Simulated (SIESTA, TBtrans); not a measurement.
# Transport through 1 layer of Rh in Cu(111), on the host's in-plane sites (partly relaxed at zero bias, lead layers held), first of a series, part 2 of 3

How does the conductance change along a series of junctions, the first being 1 layer of Rh in Cu(111), on the host's in-plane sites (partly relaxed at zero bias, lead layers held)? The current runs along the third cell vector; the first and last atoms are layers of the leads.

SIESTA 5.4.2 and TBtrans 5.4.2; PBE, numerical atomic orbitals (DZP), PseudoDojo norm-conserving files converted to PSML; Green functions with half-infinite leads (the session's first sound run).

So far. Step 2 (Relaxation with the leads held): The path lists 2 of the run's 3 geometries; the energy of the last one is missing from the table. From the first geometry to the last the energy changes by -0.0111 eV. Step 3 (The electrode): SIESTA lists orbital radii in bohr. The longest on the lead's atoms, 6.29 bohr, is 3.33 Å, so two such orbitals overlap up to 6.66 Å; the nearest atoms of layers two apart are 8.54 Å apart.

In doubt: a PseudoDojo file used here is known to give poor structures and forces, which bears on pressures, cells, forces and phonons.

**4. The junction at zero bias, case layers 1**

This step: PBE, numerical atomic orbitals (DZP), PseudoDojo norm-conserving files converted to PSML; periodic run of the junction (SIESTA 5.4.2).

System of this step: 1 layer of Rh in Cu(111), on the host's in-plane sites as built, then relaxed. The cell holds 15 atoms: 14 Cu and 1 Rh. Its edges and angles: a = 2.574 Å, b = 2.574 Å, c = 31.870 Å, α = 90.0°, β = 90.0°, γ = 60.0°. Regions: left electrode layer, 3 atoms (3 Cu); scattering region, 9 atoms (8 Cu and 1 Rh); right electrode layer, 3 atoms (3 Cu). The structure's axis is c.

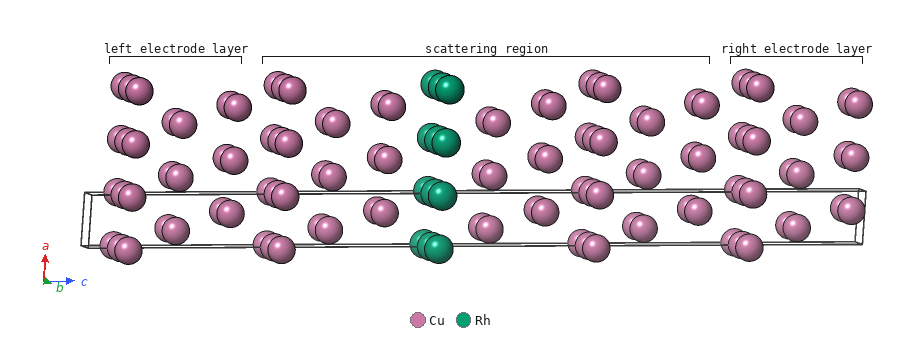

The cell of this step (copper pink, rhodium teal). 3×2×1 cells are drawn. Some periodic images of atoms are drawn too.

The junction runs as a periodic cell, and its Hamiltonian is saved for the transmission.

The input, DEV.fdf:

```
SystemLabel DEV
NumberOfAtoms 15
NumberOfSpecies 2
%block ChemicalSpeciesLabel
  1 29 Cu
  2 45 Rh
%endblock ChemicalSpeciesLabel
LatticeConstant 1.0 Ang
%block LatticeVectors
  2.573869 0.000000 0.000000
  1.286934 2.229036 0.000000
  0.000000 0.000000 31.869891
%endblock LatticeVectors
AtomicCoordinatesFormat Ang
%block AtomicCoordinatesAndAtomicSpecies
  0.000000 0.000000 1.050777 1
  1.286934 0.743012 3.152332 1
  2.573869 1.486024 5.253887 1
  0.000003 0.000002 7.354203 1
  1.287238 0.743187 9.458009 1
  2.573542 1.485835 11.599012 1
  -0.000000 -0.000000 13.833576 2
  1.287247 0.743193 16.067979 1
  2.573553 1.485842 18.208619 1
  -0.000001 -0.000001 20.312006 1
  1.287233 0.743185 22.412706 1
  2.573562 1.485847 24.514490 1
  0.000000 0.000000 26.616004 1
  1.286934 0.743012 28.717559 1
  2.573869 1.486024 30.819113 1
%endblock AtomicCoordinatesAndAtomicSpecies
XC.Functional GGA
XC.Authors PBE
PAO.BasisSize DZP
PAO.EnergyShift 0.01 Ry
PAO.SplitNorm 0.15
Mesh.Cutoff 300 Ry
ElectronicTemperature 300 K
Spin non-polarized
MaxSCFIterations 200
SCF.MustConverge true
SCF.DM.Tolerance 0.0001
SCF.H.Tolerance 0.001 eV
SCF.Mixer.Method Pulay
SCF.Mixer.Weight 0.05
SCF.Mixer.History 10
WriteMullikenPop 1
%block kgrid.MonkhorstPack
  10 0 0 0.0
  0 10 0 0.0
  0 0 2 0.0
%endblock kgrid.MonkhorstPack
%block TS.Elecs
  Left
  Right
%endblock TS.Elecs
%block TS.Elec.Left
  HS ELEC.TSHS
  DM-init bulk
  chemical-potential Left
  semi-inf-direction -A3
  electrode-position 1
  bulk true
  Eta 0.0001 eV
  Out-of-core true
  tbt.Out-of-core false
%endblock TS.Elec.Left
%block TS.Elec.Right
  HS ELEC.TSHS
  DM-init bulk
  chemical-potential Right
  semi-inf-direction +A3
  electrode-position end -1
  bulk true
  Eta 0.0001 eV
  Out-of-core true
  tbt.Out-of-core false
%endblock TS.Elec.Right
%block TS.ChemPots
  Left
  Right
%endblock TS.ChemPots
%block TS.ChemPot.Left
  mu V/2
  contour.eq
    begin
      C-Left
      T-Left
    end
%endblock TS.ChemPot.Left
%block TS.Contour.C-Left
  part circle
  from -130.0 eV + V/2 to -10 kT + V/2
  points 40
  method g-legendre
%endblock TS.Contour.C-Left
%block TS.Contour.T-Left
  part tail
  from prev to inf
  points 10
  method g-fermi
%endblock TS.Contour.T-Left
%block TS.ChemPot.Right
  mu -V/2
  contour.eq
    begin
      C-Right
      T-Right
    end
%endblock TS.ChemPot.Right
%block TS.Contour.C-Right
  part circle
  from -130.0 eV - V/2 to -10 kT - V/2
  points 40
  method g-legendre
%endblock TS.Contour.C-Right
%block TS.Contour.T-Right
  part tail
  from prev to inf
  points 10
  method g-fermi
%endblock TS.Contour.T-Right
TS.Elecs.Neglect.Principal true
TS.Contours.Eq.Pole 2.5 eV
%block TS.Contours.nEq
  neq
%endblock TS.Contours.nEq
%block TS.Contour.nEq.neq
  part line
  from -|V|/2 - 5 kT to |V|/2 + 5 kT
  delta 0.02 eV
  method mid-rule
%endblock TS.Contour.nEq.neq
Diag.ParallelOverK true
SaveElectrostaticPotential true
DM.UseSaveDM true
SolutionMethod diagon
TS.HS.Save true
```

Run with:

```sh
> OMP_NUM_THREADS=1 mpirun -n 4 siesta DEV.fdf > s0.scf0.out
```

Log:

```text
[set-up: chosen lines alone; mixer, timer, moment and ruler lines and repeats of a warning are left out throughout]
                           *  WELCOME TO SIESTA  *
reinit: Reading from file DEV.fdf
reinit: System Label: DEV
Semicore shell(s) with  8 electrons included in the valence for Cu
Semicore shell(s) with  8 electrons included in the valence for Rh
# WARNING: This information might be incomplete!
siesta: System type = bulk
initatomlists: Number of atoms, orbitals, and projectors:     15   285   270
redata: Spin configuration                          = none
redata: Mesh Cutoff                                 =   300.0000 Ry
redata: Max. number of SCF Iter                     =      200
Total number of electrons:   283.000000
siesta: k-grid: Number of k-points = 116
Attempting to read DM from file... Failed...
InitMesh: MESH = 24 x 24 x 360 = 207360
InitMesh: Mesh cutoff (required, used) =   300.000   320.398 Ry
[...]
iscf     Eharris(eV)        E_KS(eV)     FreeEng(eV)     dDmax    Ef(eV) dHmax(eV)
   scf:    1   -73863.318915   -74905.621442   -74905.644583  2.297652  3.508061206.104476
   scf:    2    -3635.167675   -52769.174978   -52769.199908  3.373504  6.168410**********
   scf:    3   -74319.025957   -75215.999786   -75216.033396  3.768818  2.519396 93.206548
   scf:    4   -75151.280685   -75250.763642   -75250.784012  0.174392  2.152979 54.445480
   scf:    5   -75084.543756   -75269.616554   -75269.647723  0.811666  1.419411119.591232
   scf:    6   -75125.572960   -75311.829360   -75311.843112  0.611566  0.934756 74.797580
   scf:    7   -75300.552871   -75319.224357   -75319.238232  0.102074  0.732297 75.105148
   scf:    8   -74985.732184   -75304.566594   -75304.579674  0.943338 -0.677108131.647522
   scf:    9   -74861.337425   -75294.656558   -75294.672101  0.621537 -1.257740137.228229
   scf:   10   -75442.726674   -75400.187058   -75400.205684  0.303989 -1.103136 32.696003
   scf:   11   -75258.338145   -75368.034118   -75368.046394  0.369320 -0.900345 81.305493
   scf:   12   -75419.500615   -75401.260387   -75401.277695  0.152637 -1.071017 31.064981
   scf:   13   -75398.691195   -75405.915581   -75405.935052  0.150206 -1.138334 13.359125
   scf:   14   -75406.964114   -75406.493689   -75406.514330  0.016894 -1.145256  9.230399
   scf:   15   -75388.199487   -75401.858229   -75401.875787  0.128241 -1.116661 29.436124
   scf:   16   -75405.387627   -75403.726894   -75403.744940  0.021017 -1.151215 23.435172
   scf:   17   -75406.942501   -75405.501851   -75405.521848  0.027906 -1.163331 15.975291
   scf:   18   -75406.675245   -75406.129108   -75406.149882  0.011762 -1.174622 12.303986
   scf:   19   -75407.305376   -75406.849053   -75406.870641  0.020074 -1.189780  5.692627
   scf:   20   -75407.038419   -75407.045831   -75407.067382  0.015297 -1.203076  0.141221
   scf:   21   -75406.750813   -75406.949706   -75406.971373  0.011598 -1.212538  3.963160
   scf:   22   -75407.040715   -75407.046705   -75407.068346  0.012229 -1.221551  0.139550
   scf:   23   -75407.046998   -75407.046891   -75407.068526  0.002765 -1.226123  0.083806
   scf:   24   -75407.046901   -75407.046919   -75407.068571  0.000434 -1.226454  0.024414
   scf:   25   -75407.046831   -75407.046891   -75407.068547  0.000831 -1.227712  0.078981
   scf:   26   -75407.046732   -75407.046897   -75407.068545  0.000840 -1.227736  0.096421
   scf:   27   -75407.046965   -75407.046944   -75407.068597  0.000252 -1.227846  0.030698
   scf:   28   -75407.046957   -75407.046955   -75407.068613  0.000784 -1.227682  0.006017
   scf:   29   -75407.046957   -75407.046956   -75407.068615  0.000184 -1.227809  0.003146
   scf:   30   -75407.046956   -75407.046956   -75407.068614  0.000029 -1.227785  0.002641
   scf:   31   -75407.046958   -75407.046957   -75407.068615  0.000163 -1.228003  0.003118
   scf:   32   -75407.046958   -75407.046957   -75407.068616  0.000083 -1.228229  0.004375
   scf:   33   -75407.046956   -75407.046957   -75407.068616  0.000066 -1.228331  0.000388
SCF Convergence by DM+H criterion
max |DM_out - DM_in|         :     0.0000655480
max |H_out - H_in|      (eV) :     0.0003882875
SCF cycle converged after 33 iterations
[...]
siesta: E_KS(eV) =           -75407.0470
[...]
Max    0.130509    constrained
[...]
siesta: Final energy (eV):
siesta:  Band Struct. =  -10303.022148
siesta:       Kinetic =   34169.350671
siesta:       Hartree =   23099.821276
siesta:         Edftu =       0.000000
siesta:       Eso     =       0.000000
siesta:    Ext. field =       0.000000
siesta:         Exch. =   -8916.586039
siesta:         Corr. =    -477.989396
siesta:     Bulk bias =       0.000000
siesta:   Exch.-corr. =   -9394.575435
siesta:  Ion-electron =  -81062.737645
siesta:       Ion-ion =  -42218.905824
siesta:       Ekinion =       0.000000
siesta: D3 dispersion =       0.000000
siesta:         Total =  -75407.046957
siesta:         Fermi =      -1.228331
siesta: Atomic forces (eV/Ang):
siesta:      1   -0.000001   -0.000000   -0.003369
siesta:      2   -0.000001   -0.000002    0.001931
siesta:      3   -0.000014   -0.000008    0.011236
siesta:      4    0.000048    0.000028   -0.009738
siesta:      5   -0.000467   -0.000270    0.123770
siesta:      6    0.003115    0.001804    0.057040
siesta:      7   -0.000005   -0.000003   -0.004566
siesta:      8   -0.000320   -0.000185   -0.074473
siesta:      9    0.000436    0.000250   -0.130509
siesta:     10    0.000011    0.000007    0.012190
siesta:     11   -0.000317   -0.000184   -0.003723
siesta:     12   -0.000307   -0.000177   -0.004300
siesta:     13   -0.000070   -0.000040   -0.002036
siesta:     14    0.000013    0.000007    0.001399
siesta:     15    0.000005    0.000004    0.002091
siesta: ----------------------------------------
siesta:    Tot    0.002126    0.001231   -0.023059
[...]
WARNING: BASIS_ENTHALPY and BASIS_HARRIS_ENTHALPY files are deprecated. They will be removed in future releases.
[...]
Mulliken Atomic Populations:
Atom #   charge [q] valence [e]  Species
     1     0.000244   18.999756  Cu
     2    -0.000396   19.000396  Cu
     3    -0.000623   19.000623  Cu
     4    -0.005086   19.005086  Cu
     5    -0.000630   19.000630  Cu
     6    -0.029980   19.029980  Cu
     7     0.072452   16.927548  Rh
     8    -0.029680   19.029680  Cu
     9    -0.000801   19.000801  Cu
    10    -0.005314   19.005314  Cu
    11    -0.000394   19.000394  Cu
    12    -0.000068   19.000068  Cu
    13    -0.000066   19.000066  Cu
    14     0.000054   18.999946  Cu
    15     0.000287   18.999713  Cu
--------------------
 Total     0.000000
[...]
Job completed
Job completed
```

Elapsed: 90 s, on 4 MPI ranks of Arm Neoverse V2, shared host; peak memory 0.88 GiB.

This step gave:

* free energy: -75407.0686 eV
* Fermi energy: -1.228 eV
* orbitals: 285
* lead step: 0.01163 eV

This run is periodic; the leads' self-energies come in only at the next step. Counted from each run's Fermi level, the end layer's on-site energies lie 0.012 eV from those of the bulk electrode, a small step on average.

**5. T(E) at 0 V, 15 atoms, case layers 1**

This step: PBE, numerical atomic orbitals (DZP), PseudoDojo norm-conserving files converted to PSML; Hamiltonian of the periodic cell between leads' self-energies (TBtrans 5.4.2).

With the Hamiltonian fixed, the transmission follows on an energy grid along the real axis; no further self-consistency is needed.

The input, TBT.fdf:

```
TS.Voltage 0 eV
TBT.HS DEV.TSHS
%block TBT.k
  20 0 0 0.0
  0 20 0 0.0
  0 0 1 0.0
%endblock TBT.k
%block TBT.Contour.line
  from -1.02 eV to 1.02 eV
  delta 0.04 eV
  method mid-rule
%endblock TBT.Contour.line
TBT.T.Bulk true
TBT.DOS.Gf true
TBT.T.Eig 0
TBT.Elecs.Eta 0.0001 eV
%include DEV.fdf
```

Run with:

```sh
> OMP_NUM_THREADS=1 mpirun -n 4 tbtrans TBT.fdf > s0.tbt0.out
```

Log:

```text
[set-up: chosen lines alone; mixer, timer, moment and ruler lines and repeats of a warning are left out throughout]
                           *  WELCOME TO TBtrans  *
reinit: Reading from file TBT.fdf
reinit: System Label: DEV
tbt: Number of transport k-points = 202
tbt: Electronic temperature (reference)             =  300.0000 K
tbt: No applied bias
tbt:           >> Electrodes <<
tbt: >> Left
tbt:   Chemical shift                               =    0.000000 eV
tbt:   Electronic temperature                       =  300.000000 K
tbt:   Electrode self-energy imaginary Eta          =  0.1000E-03 eV
tbt: >> Right
tbt:   Chemical shift                               =    0.000000 eV
tbt:   Electronic temperature                       =  300.000000 K
tbt:   Electrode self-energy imaginary Eta          =  0.1000E-03 eV
ts:              >> TBtrans contour <<
 Left principal cell is perfect!
 Right principal cell is perfect!
Region (9): [A]-device
  [ 4 -- 12 ]
  [ 1 -- 3 ]
  [ 4 -- 6 ]
  [ 13 -- 15 ]
  [ 10 -- 12 ]
Region (4): [TRI] device region
tbt: [memory] sum of electrode and sparse: 4.975 MB
tbt: Estimated file size of DEV.TBT.nc: 11.330 MB
[...]
Currents (ensure entire Fermi function window):
Left -> Right, V [V] / I [A]:  0.00000     V /  0.00000     A
Left -> Right, V [V] / P [W]:  0.00000     V /  0.00000     W
```

It took 54 s on 4 MPI ranks; peak memory 0.19 GiB.

This step gave:

- transmission at the Fermi level: 0.6350
- open channels of the lead: 0.8022
- conductance: 0.6433 G₀
- conductance per area: 8.69e14 S/m²

One spin. Transmission against energy, zero at the Fermi level:

| energy (eV) | transmission |
| --- | --- |
| -1.000 | 0.457 |
| -0.840 | 0.465 |
| -0.680 | 0.498 |
| -0.600 | 0.512 |
| -0.520 | 0.511 |
| -0.400 | 0.500 |
| -0.240 | 0.553 |
| -0.200 | 0.577 |
| -0.080 | 0.609 |
| 0.000 | 0.635 |
| 0.040 | 0.674 |
| 0.080 | 0.661 |
| 0.240 | 0.631 |
| 0.400 | 0.600 |
| 0.520 | 0.550 |
| 0.680 | 0.588 |
| 0.840 | 0.608 |
| 1.000 | 0.583 |

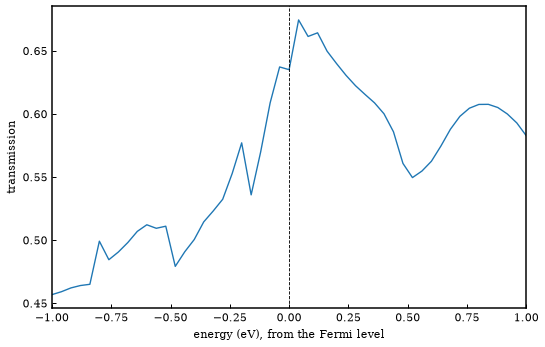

Transmission against energy.

At the mean Fermi level; k in fractions of b1, b2. Transmission by k, the first 40 of 202 rows:

| k1 | k2 | weight | t |
| --- | --- | --- | --- |
| -0.45 | 1.74e-17 | 0.005 | 0.9992 |
| -0.4 | 3.68e-18 | 0.005 | 0.9998 |
| -0.35 | -1.00e-17 | 0.005 | 0.9986 |
| -0.3 | 1.25e-17 | 0.005 | 0.9864 |
| -0.25 | 1.56e-17 | 0.005 | 0.9109 |
| -0.2 | 1.84e-18 | 0.005 | 0.7198 |
| -0.15 | 6.27e-18 | 0.005 | 0.3923 |
| -0.1 | 9.21e-19 | 0.005 | 0.04153 |
| -0.05 | 4.61e-19 | 0.005 | 4.96e-13 |
| 0 | 0 | 0.0025 | 1.22e-11 |
| 0.5 | -3.11e-17 | 0.0025 | 0.9157 |
| -0.45 | 0.05 | 0.005 | 0.9154 |
| -0.4 | 0.05 | 0.005 | 0.9999 |
| -0.35 | 0.05 | 0.005 | 0.9956 |
| -0.3 | 0.05 | 0.005 | 0.9887 |
| -0.25 | 0.05 | 0.005 | 0.9964 |
| -0.2 | 0.05 | 0.005 | 0.9379 |
| -0.15 | 0.05 | 0.005 | 0.1438 |
| -0.1 | 0.05 | 0.005 | 0.2084 |
| -0.05 | 0.05 | 0.005 | 1.10e-9 |
| 0 | 0.05 | 0.005 | 4.96e-13 |
| 0.05 | 0.05 | 0.005 | 4.98e-13 |
| 0.1 | 0.05 | 0.005 | 1.10e-9 |
| 0.15 | 0.05 | 0.005 | 0.2085 |
| 0.2 | 0.05 | 0.005 | 0.1435 |
| 0.25 | 0.05 | 0.005 | 0.938 |
| 0.3 | 0.05 | 0.005 | 0.9964 |
| 0.35 | 0.05 | 0.005 | 0.9888 |
| 0.4 | 0.05 | 0.005 | 0.9956 |
| 0.45 | 0.05 | 0.005 | 0.9999 |
| 0.5 | 0.05 | 0.005 | 0.9152 |
| -0.45 | 0.1 | 0.005 | 0.8158 |
| -0.4 | 0.1 | 0.005 | 0.8895 |
| -0.35 | 0.1 | 0.005 | 0.8702 |
| -0.3 | 0.1 | 0.005 | 0.9749 |
| -0.25 | 0.1 | 0.005 | 0.9671 |
| -0.2 | 0.1 | 0.005 | 0.989 |
| -0.15 | 0.1 | 0.005 | 0.9891 |
| -0.1 | 0.1 | 0.005 | 1.57e-5 |
| -0.05 | 0.1 | 0.005 | 0.2084 |

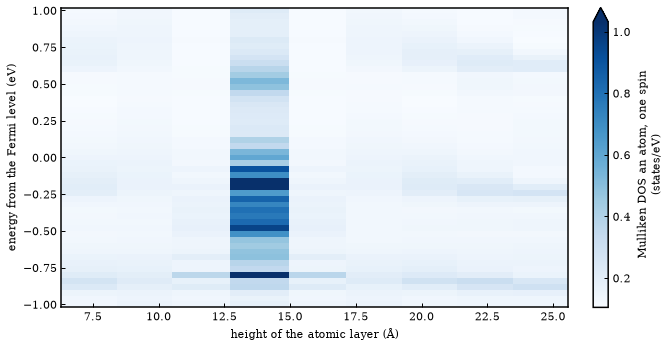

Mulliken DOS an atom, one spin over height of the atomic layer and energy from the Fermi level.

One spin. Open channels of the lead against energy, zero at the Fermi level:

| energy (eV) | open channels of the lead |
| --- | --- |
| -1.000 | 0.617 |
| -0.800 | 0.682 |
| -0.600 | 0.712 |
| -0.400 | 0.727 |
| -0.200 | 0.802 |
| 0.000 | 0.802 |
| 0.200 | 0.787 |
| 0.400 | 0.787 |
| 0.600 | 0.877 |
| 0.800 | 0.847 |
| 1.000 | 0.832 |

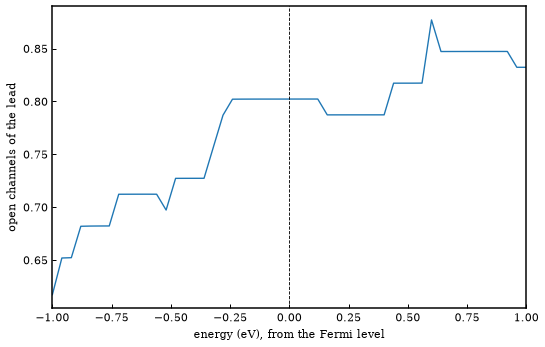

Open channels of the lead against energy.

One spin; device region. Density of states, device against energy, zero at the Fermi level; read off at these points:

| energy (eV) | density of states, device (states/eV) |
| --- | --- |
| -1.000 | 1.39 |
| -0.880 | 2.16 |
| -0.800 | 7.39 |
| -0.760 | 1.72 |
| -0.640 | 1.70 |
| -0.520 | 1.82 |
| -0.400 | 1.92 |
| -0.280 | 2.14 |
| -0.200 | 2.62 |
| -0.160 | 2.55 |
| -0.040 | 1.63 |
| 0.000 | 1.77 |
| 0.040 | 1.67 |
| 0.160 | 1.23 |
| 0.280 | 1.17 |
| 0.400 | 1.18 |
| 0.520 | 1.51 |
| 0.640 | 1.61 |
| 0.760 | 1.36 |
| 0.880 | 1.22 |
| 1.000 | 1.19 |

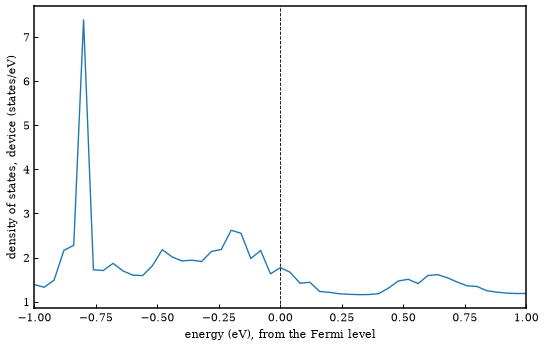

Density of states, device against energy.

The conductance is 0.643 G0. By hand: With G0 = 2e²/h = 77.48 µS, G = 0.643 × 77.48 µS = 49.8 µS, a resistance of 20.1 kΩ a cell. Per area that is a resistance of 0.00115 Ω µm², or 0.228 fΩ m² once the contact resistance of the lead's 0.8022 channels (thermal mean) is taken off.

**6. The junction at zero bias, case layers 2**

This step: PBE, numerical atomic orbitals (DZP), PseudoDojo norm-conserving files converted to PSML; periodic run of the junction (SIESTA 5.4.2).

System of this step: 2 layers of Rh in Cu(111), on the host's in-plane sites as built, then relaxed. The cell holds 15 atoms: 13 Cu and 2 Rh. Cell: a = 2.574 Å, b = 2.574 Å, c = 32.216 Å, α = 90.0°, β = 90.0°, γ = 60.0°. Regions: left electrode layer, 3 atoms (3 Cu); scattering region, 9 atoms (7 Cu and 2 Rh); right electrode layer, 3 atoms (3 Cu). The structure's axis is c.

Changed here: layers 2.

DEV.fdf: that of step 4 with these lines changed.

```diff
@@ -11,3 +11,3 @@
   1.286934 2.229036 0.000000
-  0.000000 0.000000 31.869891
+  0.000000 0.000000 32.216457
 %endblock LatticeVectors
@@ -18,14 +18,14 @@
   2.573869 1.486024 5.253887 1
-  0.000003 0.000002 7.354203 1
-  1.287238 0.743187 9.458009 1
-  2.573542 1.485835 11.599012 1
-  -0.000000 -0.000000 13.833576 2
-  1.287247 0.743193 16.067979 1
-  2.573553 1.485842 18.208619 1
-  -0.000001 -0.000001 20.312006 1
-  1.287233 0.743185 22.412706 1
-  2.573562 1.485847 24.514490 1
-  0.000000 0.000000 26.616004 1
-  1.286934 0.743012 28.717559 1
-  2.573869 1.486024 30.819113 1
+  0.000260 0.000150 7.363773 1
+  1.288049 0.743656 9.514649 1
+  2.572935 1.485484 11.671373 1
+  -0.000050 -0.000029 13.911447 2
+  1.289130 0.744281 16.196440 2
+  2.573781 1.485974 18.445315 1
+  0.000088 0.000052 20.596083 1
+  1.287945 0.743596 22.745483 1
+  2.572396 1.485174 24.862478 1
+  0.000000 0.000000 26.962570 1
+  1.286934 0.743012 29.064125 1
+  2.573869 1.486024 31.165680 1
 %endblock AtomicCoordinatesAndAtomicSpecies
```

Run with:

```sh
> OMP_NUM_THREADS=1 mpirun -n 4 siesta DEV.fdf > s1.scf0.out
```

Log:

```text
[...]
initatomlists: Number of atoms, orbitals, and projectors:     15   285   270
siesta: k-grid: Number of k-points = 116
Attempting to read DM from file... Failed...
InitMesh: MESH = 24 x 24 x 360 = 207360
[...]
iscf     Eharris(eV)        E_KS(eV)     FreeEng(eV)     dDmax    Ef(eV) dHmax(eV)
[...]
scf:   27   -73439.175489   -73439.175487   -73439.193330  0.000104 -1.376093  0.008210
   scf:   28   -73439.175492   -73439.175490   -73439.193332  0.000128 -1.376350  0.003275
   scf:   29   -73439.175492   -73439.175491   -73439.193332  0.000064 -1.376418  0.001092
   scf:   30   -73439.175493   -73439.175492   -73439.193333  0.000048 -1.376493  0.000848
[...]
SCF Convergence by DM+H criterion
max |DM_out - DM_in|         :     0.0000482135
max |H_out - H_in|      (eV) :     0.0008480570
SCF cycle converged after 30 iterations
siesta:         Total =  -73439.175492
siesta:         Fermi =      -1.376493
Job completed
```

Wall time 83 s (4 MPI ranks); peak memory 0.89 GiB.

This step gave:

```yaml
free_energy: -73439.1933 eV
fermi_energy: -1.376 eV
lead_step: 0.001160 eV
```

Counted from each run's Fermi level, the end layer's on-site energies lie 0.0012 eV from those of the bulk electrode, a small step on average.

(Part 2 of 3 ends here.)

[Logs are printed without paths, hosts, clocks, repeated set-up lines and the standing remarks that a program may print on its own settings, such as how far it seeks lower states.]

[Hosts, paths, dates, database ids (printed as entryN), source tags and the programs' standing remarks are cut or masked in the printed files.]

[The hand estimate by Mott's formula is printed only where it lies within 25 % of the full integral.]
